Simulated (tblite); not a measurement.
Si2H5S (charge −1): property calculation

The run: property calculation of Si2H5S, charge −1. Method and program: GFN1-xTB, R-SCC, in an applied electric field (tblite 0.8.0).

The run did not end well. The atoms were displaced at random from an optimised geometry.

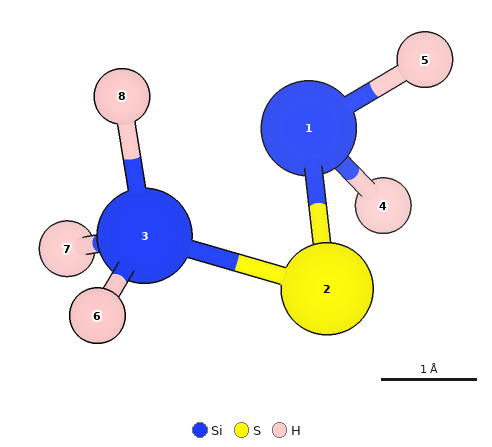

**Figure 1.** The structure as given in the input (ball-and-stick view, seen at a tilt; atoms are numbered from 1 in the order of the input). Bond lengths as drawn: H–Si 1.41 to 1.63 Å and S–Si 2.00 to 2.24 Å.

The input (script.py):
```python
import json
import numpy as np
from tblite.interface import Calculator
from tblite.library import ffi
from tblite.interface import symbols_to_numbers

geometry = """
Si    -0.978532     1.044578    -0.389142
S      0.841537     0.018213    -1.200462
Si     0.634035    -0.711713     0.655049
H     -1.848540     0.751236    -1.734565
H     -0.637377     2.405774    -0.837389
H      1.762571    -1.550727     0.779401
H     -0.578362    -1.459935     0.949498
H      0.679799     0.336760     1.786940
"""
lines = [l.split() for l in geometry.strip().splitlines()]
symbols = [l[0] for l in lines]
numbers = np.array(symbols_to_numbers(symbols))
positions = np.array([l[1:4] for l in lines], float) / 0.529177210903

xtb = Calculator("GFN1-xTB", numbers, positions, charge=-1, uhf=0)
xtb.set("verbosity", 0)
xtb.set("max-iter", 100)
xtb.set("mixer-damping", 0.05)
xtb.add("electric-field", ffi.new("double[3]", [0.0274, 0.0122, -0.008]))  # atomic units
xtb.add("bond-orders")
xtb.add("molecular-multipoles")
result = xtb.singlepoint()

thr = 0.3
print(f"Energy: {result.get('energy') * 27.211386:.8f} eV")
eps = np.atleast_2d(result.get("orbital-energies")) * 27.211386
occ = np.atleast_2d(result.get("orbital-occupations"))
filled = occ.sum(axis=0) if eps.shape[0] == 1 else occ[0]
homo = np.nonzero(filled > 0.5)[0].max()
print("  MO   occupation   energy/eV")
for i in range(max(0, homo - 4), min(eps.shape[1], homo + 5)):
    print(f"{i + 1:4d} {filled[i]:10.4f} {eps[0, i]:12.4f}")
mu = result.get("dipole") * 2.541746
print(f"Dipole moment: {np.linalg.norm(mu):.4f} D, components " + " ".join(f"{c:.4f}" for c in mu))
q = result.get("charges")
print("atom     charge    atomic energy/Eh")
for i, (s, e) in enumerate(zip(symbols, result.get("energies"))):
    print(f"{s:<2}{i + 1:<3} {q[i]:9.4f} {e:14.6f}")
bo = result.get("bond-orders")
bo = bo[..., 0] if bo.ndim == 3 else bo
print("Bond orders above {}:".format(thr))
for i in range(len(symbols)):
    for k in range(i):
        if bo[i, k] > thr:
            print(f"  {symbols[k]}{k + 1}-{symbols[i]}{i + 1}  {bo[i, k]:.3f}")
print("traceless quadrupole (xx xy yy xz yz zz, e bohr^2):", np.round(result.get("quadrupole"), 4))
out = {k: np.asarray(result.get(k)).tolist() for k in ("energy", "gradient", "charges", "dipole", "orbital-energies", "orbital-occupations", "bond-orders", "energies", "quadrupole")}
out.update(symbols=symbols, positions=(positions * 0.529177210903).tolist())
json.dump(out, open("results.json", "w"))
```

Hardware: 1 thread of Intel Xeon (Granite Rapids), 192 GiB of memory available, shared host.

Launch command:
```bash
python script.py
```

What the program printed:
```
tblite.exceptions.TBLiteRuntimeError: SCF not converged in 100 cycles
```

What the run reported:

```json
{"quantity": "outcome", "value": "not converged"}
{"quantity": "peak memory", "value": "0.065 GiB"}
```

What went wrong:

Settings noted for this run: damping; field; max_iter. The run did not converge. Its last values aren't those of a finished run.

The tblite run behind this (8 atoms in its input) lasted 0.24 s of wall time on one thread of Intel Xeon 6975P-C (Granite Rapids). The machine was shared with other jobs.
